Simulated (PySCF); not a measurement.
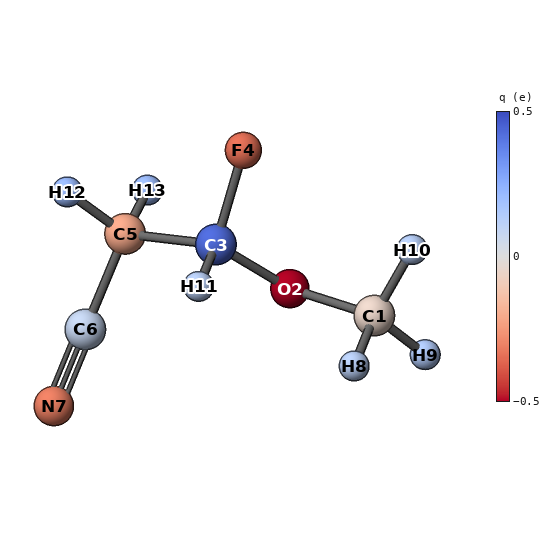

Atoms are coloured by their Mulliken charges. Computed geometry: PBE0-D3(BJ)/def2-SVP optimisation. No frequency run is at hand to confirm it as a minimum. Properties computed with PBE0/pcSseg-1 in chloroform (IEF-PCM) (PySCF 2.14.0).

Give the Mulliken charges atom by atom.

| atom | value (e) |
| --- | --- |
| C1 | −0.05 |
| O2 | −0.50 |
| C3 | 0.43 |
| F4 | −0.34 |
| C5 | −0.20 |
| C6 | 0.08 |
| N7 | −0.31 |
| H8 | 0.12 |
| H9 | 0.14 |
| H10 | 0.12 |
| H11 | 0.12 |
| H12 | 0.20 |
| H13 | 0.20 |

Mulliken values depend strongly on the basis set and can even reverse the polarity of a bond.

Run time: the PBE0/pcSseg-1 NMR shielding run behind this (13 atoms in its input) took 15 s (wall time) on one thread of Intel Xeon Platinum 8488C, with a peak memory of 0.81 GiB. The host was shared with other jobs.
